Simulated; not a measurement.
## Molecular dynamics of HfSi2H7ClO3 (part 1 of 2)

The run: molecular dynamics of HfSi2H7ClO3. Method and program: RKS PBE/def2-SVP.

It belongs to a series of runs on one base structure; here: dynamics from the start. Figures and captions count atoms from 1; the log counts them from 0 in places.

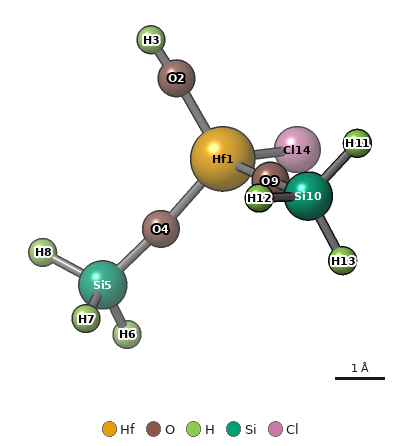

Figure 1. The structure as given in the input (ball-and-stick view, seen at a tilt; atoms are numbered from 1 in the order of the input). Sticks mark near contacts.

Input file
```yaml
crystal:
  periodic: [false, false, false]
  atoms:
    - { symbol: Hf, position_ang: [-0.536275, -0.813393, 0.271749] }
    - { symbol: O, position_ang: [-0.333122, -0.326964, 2.120126] }
    - { symbol: H, position_ang: [-0.181243, -0.025664, 3.024247] }
    - { symbol: O, position_ang: [1.22196, -0.990286, -0.556784] }
    - { symbol: Si, position_ang: [2.786677, -1.080469, -1.157415] }
    - { symbol: H, position_ang: [2.875912, -2.187918, -2.170296] }
    - { symbol: H, position_ang: [3.153054, 0.224075, -1.812026] }
    - { symbol: H, position_ang: [3.749706, -1.354675, -0.033387] }
    - { symbol: O, position_ang: [-1.523211, 0.581216, -0.672102] }
    - { symbol: Si, position_ang: [-2.347447, 1.845355, -1.407096] }
    - { symbol: H, position_ang: [-3.718419, 1.97791, -0.802775] }
    - { symbol: H, position_ang: [-1.591119, 3.130258, -1.201358] }
    - { symbol: H, position_ang: [-2.47693, 1.578095, -2.881414] }
    - { symbol: Cl, position_ang: [-1.712445, -2.88214, 0.09133] }
basis:
  gaussian: { orbitals: def2-SVP }
hamiltonian:
  xc: pbe
md:
  timestep: 0.5
  n_steps: 150
  ensemble: nvt_langevin
  temperature: 1000.0
  initial_velocities: maxwell_boltzmann
  seed: 48508
  friction: 0.05
```

Run on 4 threads of Arm Neoverse V1, 24 GiB of memory available, shared host.

Launched with:
```bash
dft run input.yaml --threads 4 --pin off --max-ram 5120MiB --backend cpu --events-out ev --progress --plain --runs-dir out
```

What the program printed
```
Engine: dft, aarch64-unknown-linux-gnu
Functional definition: PBE
  parameter kappa = 0.804
  parameter beta = 0.06672455060314922
  exchange = pbe_x(kappa = kappa, mu = beta*pi^2/3)
  correlation = pbe_c(beta = beta)
1736 factors; their error is unknown
mean field evaluation 1: about -35797.9103 eV, gradient 1.0e2 eV
mean field evaluation 2: about -35622.8697 eV, gradient 2.9e2 eV
mean field evaluation 4: about -35815.4577 eV, gradient 1.7e1 eV
mean field evaluation 8: about -35816.2134 eV, gradient 2.3e-1 eV
mean field evaluation 16: about -35816.0768 eV, gradient 3.7e-4 eV
mean field -35816.07681689 eV, -1316.2165460120 hartree, gradient 6.4e-5 eV, S^2 0.000000; 0 other end points of the search recorded, 0 dependent functions left out
the calculation of the forces begins
reference -35816.07689825 eV, -1316.2165490017 hartree; 44, 44 occupied and 119, 119 virtual orbitals, 1736 factors
md step     0: t =     0.00 fs  T =   928.6 K  F+E_penalty+E_count = -35816.07681689 eV  E_kin = 1.680380 eV  (30 SCF iters)
these checks for a lower state are left out or cut short: starts, cluster_reference, orbital_swaps, neighbouring_geometries, increment
1736 factors; their error is unknown
mean field -35816.05609864 eV, -1316.2157846302 hartree, gradient 8.3e-6 eV, S^2 0.000000; 0 other end points of the search recorded, 0 dependent functions left out
the calculation of the forces begins
reference -35816.05618002 eV, -1316.2157876211 hartree; 44, 44 occupied and 119, 119 virtual orbitals, 1736 factors
md step     1: t =     0.50 fs  T =  1048.7 K  F+E_penalty+E_count = -35816.05609864 eV  E_kin = 1.897748 eV  (32 SCF iters)
[... from here on the SCF iterations and repeated set-up lines of each step are left out, up to the last step ...]
md step     2: t =     1.00 fs  T =   995.4 K  F+E_penalty+E_count = -35815.99775876 eV  E_kin = 1.801350 eV  (31 SCF iters)
md step     3: t =     1.50 fs  T =   941.9 K  F+E_penalty+E_count = -35815.91124645 eV  E_kin = 1.704539 eV  (32 SCF iters)
md step     4: t =     2.00 fs  T =   970.9 K  F+E_penalty+E_count = -35815.80587802 eV  E_kin = 1.756919 eV  (31 SCF iters)
md step     5: t =     2.50 fs  T =   935.5 K  F+E_penalty+E_count = -35815.69934775 eV  E_kin = 1.692942 eV  (31 SCF iters)
md step     6: t =     3.00 fs  T =   966.7 K  F+E_penalty+E_count = -35815.60960947 eV  E_kin = 1.749407 eV  (32 SCF iters)
md step     7: t =     3.50 fs  T =   892.1 K  F+E_penalty+E_count = -35815.53662095 eV  E_kin = 1.614462 eV  (32 SCF iters)
md step     8: t =     4.00 fs  T =   816.4 K  F+E_penalty+E_count = -35815.47197951 eV  E_kin = 1.477470 eV  (33 SCF iters)
md step     9: t =     4.50 fs  T =   759.2 K  F+E_penalty+E_count = -35815.42480769 eV  E_kin = 1.373897 eV  (33 SCF iters)
md step    10: t =     5.00 fs  T =   834.3 K  F+E_penalty+E_count = -35815.39496387 eV  E_kin = 1.509800 eV  (32 SCF iters)
md step    11: t =     5.50 fs  T =   882.0 K  F+E_penalty+E_count = -35815.36126645 eV  E_kin = 1.596029 eV  (32 SCF iters)
md step    12: t =     6.00 fs  T =   910.9 K  F+E_penalty+E_count = -35815.32725063 eV  E_kin = 1.648371 eV  (32 SCF iters)
md step    13: t =     6.50 fs  T =   874.2 K  F+E_penalty+E_count = -35815.30916213 eV  E_kin = 1.581956 eV  (32 SCF iters)
md step    14: t =     7.00 fs  T =   855.8 K  F+E_penalty+E_count = -35815.31717657 eV  E_kin = 1.548760 eV  (32 SCF iters)
md step    15: t =     7.50 fs  T =   915.9 K  F+E_penalty+E_count = -35815.34650243 eV  E_kin = 1.657359 eV  (32 SCF iters)
md step    16: t =     8.00 fs  T =  1024.8 K  F+E_penalty+E_count = -35815.36840557 eV  E_kin = 1.854443 eV  (32 SCF iters)
md step    17: t =     8.50 fs  T =  1080.2 K  F+E_penalty+E_count = -35815.36287539 eV  E_kin = 1.954804 eV  (32 SCF iters)
md step    18: t =     9.00 fs  T =  1017.1 K  F+E_penalty+E_count = -35815.32150659 eV  E_kin = 1.840652 eV  (32 SCF iters)
md step    19: t =     9.50 fs  T =   924.6 K  F+E_penalty+E_count = -35815.23943519 eV  E_kin = 1.673186 eV  (32 SCF iters)
md step    20: t =    10.00 fs  T =   860.9 K  F+E_penalty+E_count = -35815.13418182 eV  E_kin = 1.557943 eV  (31 SCF iters)
md step    21: t =    10.50 fs  T =   762.5 K  F+E_penalty+E_count = -35815.02490691 eV  E_kin = 1.379821 eV  (32 SCF iters)
md step    22: t =    11.00 fs  T =   742.7 K  F+E_penalty+E_count = -35814.94112482 eV  E_kin = 1.343958 eV  (32 SCF iters)
md step    23: t =    11.50 fs  T =   646.2 K  F+E_penalty+E_count = -35814.93143166 eV  E_kin = 1.169461 eV  (32 SCF iters)
md step    24: t =    12.00 fs  T =   698.4 K  F+E_penalty+E_count = -35814.98538238 eV  E_kin = 1.263814 eV  (32 SCF iters)
md step    25: t =    12.50 fs  T =   787.0 K  F+E_penalty+E_count = -35815.08327209 eV  E_kin = 1.424206 eV  (32 SCF iters)
md step    26: t =    13.00 fs  T =   943.7 K  F+E_penalty+E_count = -35815.20963140 eV  E_kin = 1.707746 eV  (33 SCF iters)
md step    27: t =    13.50 fs  T =  1044.0 K  F+E_penalty+E_count = -35815.33601116 eV  E_kin = 1.889254 eV  (33 SCF iters)
md step    28: t =    14.00 fs  T =  1197.2 K  F+E_penalty+E_count = -35815.44359698 eV  E_kin = 2.166528 eV  (33 SCF iters)
md step    29: t =    14.50 fs  T =  1163.7 K  F+E_penalty+E_count = -35815.49627053 eV  E_kin = 2.105837 eV  (33 SCF iters)
md step    30: t =    15.00 fs  T =  1205.1 K  F+E_penalty+E_count = -35815.47338687 eV  E_kin = 2.180776 eV  (33 SCF iters)
md step    31: t =    15.50 fs  T =  1269.6 K  F+E_penalty+E_count = -35815.40259786 eV  E_kin = 2.297514 eV  (33 SCF iters)
md step    32: t =    16.00 fs  T =  1349.6 K  F+E_penalty+E_count = -35815.34186523 eV  E_kin = 2.442316 eV  (32 SCF iters)
md step    33: t =    16.50 fs  T =  1464.5 K  F+E_penalty+E_count = -35815.35854031 eV  E_kin = 2.650237 eV  (31 SCF iters)
md step    34: t =    17.00 fs  T =  1482.8 K  F+E_penalty+E_count = -35815.41941473 eV  E_kin = 2.683297 eV  (32 SCF iters)
md step    35: t =    17.50 fs  T =  1288.5 K  F+E_penalty+E_count = -35815.45234007 eV  E_kin = 2.331734 eV  (32 SCF iters)
md step    36: t =    18.00 fs  T =  1439.0 K  F+E_penalty+E_count = -35815.43389793 eV  E_kin = 2.604076 eV  (32 SCF iters)
md step    37: t =    18.50 fs  T =  1323.0 K  F+E_penalty+E_count = -35815.38086995 eV  E_kin = 2.394141 eV  (32 SCF iters)
md step    38: t =    19.00 fs  T =  1166.8 K  F+E_penalty+E_count = -35815.32519363 eV  E_kin = 2.111450 eV  (32 SCF iters)
md step    39: t =    19.50 fs  T =  1112.9 K  F+E_penalty+E_count = -35815.27463222 eV  E_kin = 2.014027 eV  (32 SCF iters)
md step    40: t =    20.00 fs  T =  1136.0 K  F+E_penalty+E_count = -35815.24007201 eV  E_kin = 2.055734 eV  (32 SCF iters)
md step    41: t =    20.50 fs  T =  1019.6 K  F+E_penalty+E_count = -35815.24756125 eV  E_kin = 1.845088 eV  (32 SCF iters)
md step    42: t =    21.00 fs  T =  1018.7 K  F+E_penalty+E_count = -35815.29099929 eV  E_kin = 1.843398 eV  (32 SCF iters)
md step    43: t =    21.50 fs  T =  1084.7 K  F+E_penalty+E_count = -35815.34754681 eV  E_kin = 1.962962 eV  (32 SCF iters)
md step    44: t =    22.00 fs  T =  1142.3 K  F+E_penalty+E_count = -35815.40487133 eV  E_kin = 2.067154 eV  (32 SCF iters)
md step    45: t =    22.50 fs  T =  1229.2 K  F+E_penalty+E_count = -35815.44606288 eV  E_kin = 2.224398 eV  (32 SCF iters)
md step    46: t =    23.00 fs  T =  1265.0 K  F+E_penalty+E_count = -35815.45081435 eV  E_kin = 2.289275 eV  (32 SCF iters)
md step    47: t =    23.50 fs  T =  1238.7 K  F+E_penalty+E_count = -35815.38569649 eV  E_kin = 2.241628 eV  (32 SCF iters)
md step    48: t =    24.00 fs  T =  1172.5 K  F+E_penalty+E_count = -35815.25159676 eV  E_kin = 2.121714 eV  (32 SCF iters)
md step    49: t =    24.50 fs  T =  1167.4 K  F+E_penalty+E_count = -35815.08435098 eV  E_kin = 2.112539 eV  (32 SCF iters)
md step    50: t =    25.00 fs  T =  1068.0 K  F+E_penalty+E_count = -35814.91564687 eV  E_kin = 1.932669 eV  (32 SCF iters)
md step    51: t =    25.50 fs  T =   967.1 K  F+E_penalty+E_count = -35814.78241809 eV  E_kin = 1.750042 eV  (32 SCF iters)
md step    52: t =    26.00 fs  T =   952.0 K  F+E_penalty+E_count = -35814.71364759 eV  E_kin = 1.722770 eV  (33 SCF iters)
md step    53: t =    26.50 fs  T =  1022.4 K  F+E_penalty+E_count = -35814.67730017 eV  E_kin = 1.850211 eV  (32 SCF iters)
md step    54: t =    27.00 fs  T =   975.5 K  F+E_penalty+E_count = -35814.64512353 eV  E_kin = 1.765259 eV  (32 SCF iters)
md step    55: t =    27.50 fs  T =  1007.7 K  F+E_penalty+E_count = -35814.62220130 eV  E_kin = 1.823572 eV  (32 SCF iters)
md step    56: t =    28.00 fs  T =  1037.2 K  F+E_penalty+E_count = -35814.62369805 eV  E_kin = 1.877040 eV  (33 SCF iters)
md step    57: t =    28.50 fs  T =  1089.4 K  F+E_penalty+E_count = -35814.64124059 eV  E_kin = 1.971388 eV  (33 SCF iters)
md step    58: t =    29.00 fs  T =  1109.5 K  F+E_penalty+E_count = -35814.68154287 eV  E_kin = 2.007862 eV  (33 SCF iters)
md step    59: t =    29.50 fs  T =  1113.2 K  F+E_penalty+E_count = -35814.76053949 eV  E_kin = 2.014464 eV  (33 SCF iters)
md step    60: t =    30.00 fs  T =  1074.3 K  F+E_penalty+E_count = -35814.85450496 eV  E_kin = 1.944186 eV  (32 SCF iters)
md step    61: t =    30.50 fs  T =  1075.7 K  F+E_penalty+E_count = -35814.94123766 eV  E_kin = 1.946601 eV  (32 SCF iters)
md step    62: t =    31.00 fs  T =  1236.6 K  F+E_penalty+E_count = -35815.02001109 eV  E_kin = 2.237741 eV  (32 SCF iters)
md step    63: t =    31.50 fs  T =  1204.2 K  F+E_penalty+E_count = -35815.07754050 eV  E_kin = 2.179088 eV  (32 SCF iters)
md step    64: t =    32.00 fs  T =  1246.8 K  F+E_penalty+E_count = -35815.10784043 eV  E_kin = 2.256344 eV  (32 SCF iters)
md step    65: t =    32.50 fs  T =  1280.4 K  F+E_penalty+E_count = -35815.10368305 eV  E_kin = 2.317151 eV  (32 SCF iters)
md step    66: t =    33.00 fs  T =  1174.0 K  F+E_penalty+E_count = -35815.07511525 eV  E_kin = 2.124479 eV  (32 SCF iters)
md step    67: t =    33.50 fs  T =  1152.7 K  F+E_penalty+E_count = -35815.05524873 eV  E_kin = 2.085908 eV  (32 SCF iters)
md step    68: t =    34.00 fs  T =  1100.5 K  F+E_penalty+E_count = -35815.06414441 eV  E_kin = 1.991536 eV  (32 SCF iters)
md step    69: t =    34.50 fs  T =  1148.5 K  F+E_penalty+E_count = -35815.08592612 eV  E_kin = 2.078300 eV  (32 SCF iters)
md step    70: t =    35.00 fs  T =  1254.7 K  F+E_penalty+E_count = -35815.09636993 eV  E_kin = 2.270513 eV  (32 SCF iters)
md step    71: t =    35.50 fs  T =  1170.8 K  F+E_penalty+E_count = -35815.09149722 eV  E_kin = 2.118810 eV  (31 SCF iters)
md step    72: t =    36.00 fs  T =  1038.5 K  F+E_penalty+E_count = -35815.08570157 eV  E_kin = 1.879234 eV  (31 SCF iters)
md step    73: t =    36.50 fs  T =   994.8 K  F+E_penalty+E_count = -35815.09566844 eV  E_kin = 1.800141 eV  (32 SCF iters)
md step    74: t =    37.00 fs  T =  1096.3 K  F+E_penalty+E_count = -35815.11412329 eV  E_kin = 1.983867 eV  (32 SCF iters)
md step    75: t =    37.50 fs  T =  1114.1 K  F+E_penalty+E_count = -35815.14302499 eV  E_kin = 2.016051 eV  (32 SCF iters)
md step    76: t =    38.00 fs  T =  1127.9 K  F+E_penalty+E_count = -35815.17209534 eV  E_kin = 2.041054 eV  (32 SCF iters)
md step    77: t =    38.50 fs  T =  1124.1 K  F+E_penalty+E_count = -35815.17125001 eV  E_kin = 2.034143 eV  (32 SCF iters)
md step    78: t =    39.00 fs  T =   935.9 K  F+E_penalty+E_count = -35815.13660836 eV  E_kin = 1.693626 eV  (33 SCF iters)
md step    79: t =    39.50 fs  T =   938.5 K  F+E_penalty+E_count = -35815.06472352 eV  E_kin = 1.698299 eV  (32 SCF iters)
md step    80: t =    40.00 fs  T =   933.8 K  F+E_penalty+E_count = -35814.94811422 eV  E_kin = 1.689769 eV  (33 SCF iters)
md step    81: t =    40.50 fs  T =   861.6 K  F+E_penalty+E_count = -35814.80679148 eV  E_kin = 1.559218 eV  (33 SCF iters)
md step    82: t =    41.00 fs  T =   782.6 K  F+E_penalty+E_count = -35814.67785898 eV  E_kin = 1.416291 eV  (33 SCF iters)
md step    83: t =    41.50 fs  T =   831.2 K  F+E_penalty+E_count = -35814.58250955 eV  E_kin = 1.504212 eV  (33 SCF iters)
md step    84: t =    42.00 fs  T =   818.3 K  F+E_penalty+E_count = -35814.53584680 eV  E_kin = 1.480894 eV  (33 SCF iters)
md step    85: t =    42.50 fs  T =   908.9 K  F+E_penalty+E_count = -35814.53000960 eV  E_kin = 1.644745 eV  (32 SCF iters)
md step    86: t =    43.00 fs  T =   908.7 K  F+E_penalty+E_count = -35814.53378556 eV  E_kin = 1.644336 eV  (33 SCF iters)
md step    87: t =    43.50 fs  T =   910.8 K  F+E_penalty+E_count = -35814.52911729 eV  E_kin = 1.648139 eV  (32 SCF iters)
md step    88: t =    44.00 fs  T =   894.3 K  F+E_penalty+E_count = -35814.51658918 eV  E_kin = 1.618338 eV  (32 SCF iters)
md step    89: t =    44.50 fs  T =   898.8 K  F+E_penalty+E_count = -35814.50590898 eV  E_kin = 1.626436 eV  (32 SCF iters)
md step    90: t =    45.00 fs  T =   932.6 K  F+E_penalty+E_count = -35814.52579658 eV  E_kin = 1.687652 eV  (33 SCF iters)
md step    91: t =    45.50 fs  T =   976.8 K  F+E_penalty+E_count = -35814.57512787 eV  E_kin = 1.767721 eV  (33 SCF iters)
md step    92: t =    46.00 fs  T =   892.0 K  F+E_penalty+E_count = -35814.63740018 eV  E_kin = 1.614143 eV  (33 SCF iters)
md step    93: t =    46.50 fs  T =   985.8 K  F+E_penalty+E_count = -35814.71245106 eV  E_kin = 1.783867 eV  (33 SCF iters)
md step    94: t =    47.00 fs  T =   966.8 K  F+E_penalty+E_count = -35814.78650965 eV  E_kin = 1.749583 eV  (32 SCF iters)
md step    95: t =    47.50 fs  T =   953.2 K  F+E_penalty+E_count = -35814.83036685 eV  E_kin = 1.724984 eV  (34 SCF iters)
md step    96: t =    48.00 fs  T =   946.0 K  F+E_penalty+E_count = -35814.83488734 eV  E_kin = 1.711960 eV  (34 SCF iters)
md step    97: t =    48.50 fs  T =   766.0 K  F+E_penalty+E_count = -35814.81368017 eV  E_kin = 1.386128 eV  (33 SCF iters)
md step    98: t =    49.00 fs  T =   664.9 K  F+E_penalty+E_count = -35814.78210626 eV  E_kin = 1.203280 eV  (33 SCF iters)
md step    99: t =    49.50 fs  T =   653.8 K  F+E_penalty+E_count = -35814.75939869 eV  E_kin = 1.183111 eV  (33 SCF iters)
md step   100: t =    50.00 fs  T =   584.9 K  F+E_penalty+E_count = -35814.76194056 eV  E_kin = 1.058391 eV  (32 SCF iters)
md step   101: t =    50.50 fs  T =   561.7 K  F+E_penalty+E_count = -35814.78208074 eV  E_kin = 1.016550 eV  (32 SCF iters)
md step   102: t =    51.00 fs  T =   596.1 K  F+E_penalty+E_count = -35814.81597562 eV  E_kin = 1.078650 eV  (34 SCF iters)
md step   103: t =    51.50 fs  T =   582.3 K  F+E_penalty+E_count = -35814.85795987 eV  E_kin = 1.053690 eV  (34 SCF iters)
md step   104: t =    52.00 fs  T =   606.6 K  F+E_penalty+E_count = -35814.90056032 eV  E_kin = 1.097661 eV  (34 SCF iters)
md step   105: t =    52.50 fs  T =   661.4 K  F+E_penalty+E_count = -35814.94821723 eV  E_kin = 1.196831 eV  (34 SCF iters)
md step   106: t =    53.00 fs  T =   704.7 K  F+E_penalty+E_count = -35814.99654393 eV  E_kin = 1.275243 eV  (34 SCF iters)
md step   107: t =    53.50 fs  T =   814.0 K  F+E_penalty+E_count = -35815.04295988 eV  E_kin = 1.473020 eV  (33 SCF iters)
md step   108: t =    54.00 fs  T =   820.0 K  F+E_penalty+E_count = -35815.08050231 eV  E_kin = 1.483984 eV  (32 SCF iters)
md step   109: t =    54.50 fs  T =   815.8 K  F+E_penalty+E_count = -35815.09410944 eV  E_kin = 1.476312 eV  (32 SCF iters)
md step   110: t =    55.00 fs  T =   909.0 K  F+E_penalty+E_count = -35815.07171186 eV  E_kin = 1.645035 eV  (32 SCF iters)
md step   111: t =    55.50 fs  T =   747.4 K  F+E_penalty+E_count = -35815.01733056 eV  E_kin = 1.352545 eV  (33 SCF iters)
md step   112: t =    56.00 fs  T =   723.0 K  F+E_penalty+E_count = -35814.93616962 eV  E_kin = 1.308315 eV  (32 SCF iters)
md step   113: t =    56.50 fs  T =   656.9 K  F+E_penalty+E_count = -35814.83737349 eV  E_kin = 1.188748 eV  (32 SCF iters)
md step   114: t =    57.00 fs  T =   574.8 K  F+E_penalty+E_count = -35814.73219167 eV  E_kin = 1.040146 eV  (32 SCF iters)
md step   115: t =    57.50 fs  T =   525.2 K  F+E_penalty+E_count = -35814.62845898 eV  E_kin = 0.950433 eV  (33 SCF iters)
md step   116: t =    58.00 fs  T =   542.8 K  F+E_penalty+E_count = -35814.54590052 eV  E_kin = 0.982271 eV  (33 SCF iters)
md step   117: t =    58.50 fs  T =   590.6 K  F+E_penalty+E_count = -35814.49652177 eV  E_kin = 1.068776 eV  (33 SCF iters)
md step   118: t =    59.00 fs  T =   621.9 K  F+E_penalty+E_count = -35814.46766126 eV  E_kin = 1.125469 eV  (33 SCF iters)
md step   119: t =    59.50 fs  T =   618.5 K  F+E_penalty+E_count = -35814.45829608 eV  E_kin = 1.119265 eV  (32 SCF iters)
md step   120: t =    60.00 fs  T =   620.2 K  F+E_penalty+E_count = -35814.47567096 eV  E_kin = 1.122253 eV  (33 SCF iters)
md step   121: t =    60.50 fs  T =   620.0 K  F+E_penalty+E_count = -35814.51852860 eV  E_kin = 1.121891 eV  (32 SCF iters)
md step   122: t =    61.00 fs  T =   676.1 K  F+E_penalty+E_count = -35814.57419023 eV  E_kin = 1.223586 eV  (32 SCF iters)
md step   123: t =    61.50 fs  T =   684.7 K  F+E_penalty+E_count = -35814.62299043 eV  E_kin = 1.239079 eV  (32 SCF iters)
md step   124: t =    62.00 fs  T =   754.5 K  F+E_penalty+E_count = -35814.65861593 eV  E_kin = 1.365422 eV  (31 SCF iters)
md step   125: t =    62.50 fs  T =   860.3 K  F+E_penalty+E_count = -35814.66717751 eV  E_kin = 1.556864 eV  (31 SCF iters)
md step   126: t =    63.00 fs  T =   912.1 K  F+E_penalty+E_count = -35814.63500241 eV  E_kin = 1.650661 eV  (31 SCF iters)
md step   127: t =    63.50 fs  T =   851.4 K  F+E_penalty+E_count = -35814.55862467 eV  E_kin = 1.540677 eV  (31 SCF iters)
md step   128: t =    64.00 fs  T =   799.8 K  F+E_penalty+E_count = -35814.45499475 eV  E_kin = 1.447391 eV  (31 SCF iters)
md step   129: t =    64.50 fs  T =   694.2 K  F+E_penalty+E_count = -35814.34590947 eV  E_kin = 1.256342 eV  (31 SCF iters)
md step   130: t =    65.00 fs  T =   688.0 K  F+E_penalty+E_count = -35814.24406011 eV  E_kin = 1.244989 eV  (31 SCF iters)
md step   131: t =    65.50 fs  T =   582.6 K  F+E_penalty+E_count = -35814.17808231 eV  E_kin = 1.054342 eV  (31 SCF iters)
md step   132: t =    66.00 fs  T =   615.2 K  F+E_penalty+E_count = -35814.18115609 eV  E_kin = 1.113304 eV  (31 SCF iters)
md step   133: t =    66.50 fs  T =   638.2 K  F+E_penalty+E_count = -35814.23628206 eV  E_kin = 1.154918 eV  (32 SCF iters)
md step   134: t =    67.00 fs  T =   859.8 K  F+E_penalty+E_count = -35814.31719349 eV  E_kin = 1.555940 eV  (33 SCF iters)
md step   135: t =    67.50 fs  T =   920.3 K  F+E_penalty+E_count = -35814.41416982 eV  E_kin = 1.665477 eV  (32 SCF iters)
md step   136: t =    68.00 fs  T =  1037.9 K  F+E_penalty+E_count = -35814.52271660 eV  E_kin = 1.878178 eV  (31 SCF iters)
md step   137: t =    68.50 fs  T =  1104.3 K  F+E_penalty+E_count = -35814.64711778 eV  E_kin = 1.998473 eV  (31 SCF iters)
md step   138: t =    69.00 fs  T =  1137.5 K  F+E_penalty+E_count = -35814.77060692 eV  E_kin = 2.058510 eV  (30 SCF iters)
md step   139: t =    69.50 fs  T =  1165.5 K  F+E_penalty+E_count = -35814.87227291 eV  E_kin = 2.109176 eV  (32 SCF iters)
md step   140: t =    70.00 fs  T =  1156.6 K  F+E_penalty+E_count = -35814.93820455 eV  E_kin = 2.092995 eV  (31 SCF iters)
md step   141: t =    70.50 fs  T =  1119.0 K  F+E_penalty+E_count = -35814.96005633 eV  E_kin = 2.025072 eV  (31 SCF iters)
md step   142: t =    71.00 fs  T =  1043.9 K  F+E_penalty+E_count = -35814.94213388 eV  E_kin = 1.889097 eV  (33 SCF iters)
md step   143: t =    71.50 fs  T =   979.5 K  F+E_penalty+E_count = -35814.89049707 eV  E_kin = 1.772586 eV  (31 SCF iters)
md step   144: t =    72.00 fs  T =   980.8 K  F+E_penalty+E_count = -35814.83733779 eV  E_kin = 1.774850 eV  (31 SCF iters)
md step   145: t =    72.50 fs  T =   881.4 K  F+E_penalty+E_count = -35814.81306831 eV  E_kin = 1.594945 eV  (32 SCF iters)
md step   146: t =    73.00 fs  T =   823.0 K  F+E_penalty+E_count = -35814.82215628 eV  E_kin = 1.489413 eV  (32 SCF iters)
md step   147: t =    73.50 fs  T =   895.7 K  F+E_penalty+E_count = -35814.85954194 eV  E_kin = 1.620831 eV  (33 SCF iters)
md step   148: t =    74.00 fs  T =   792.6 K  F+E_penalty+E_count = -35814.91239831 eV  E_kin = 1.434399 eV  (33 SCF iters)
```

The PBE/def2-SVP dynamics run behind this (14 atoms in its input) took 7.7 min of wall time on 4 threads of Arm Neoverse V1. The machine was shared with other jobs. The program was a development build.
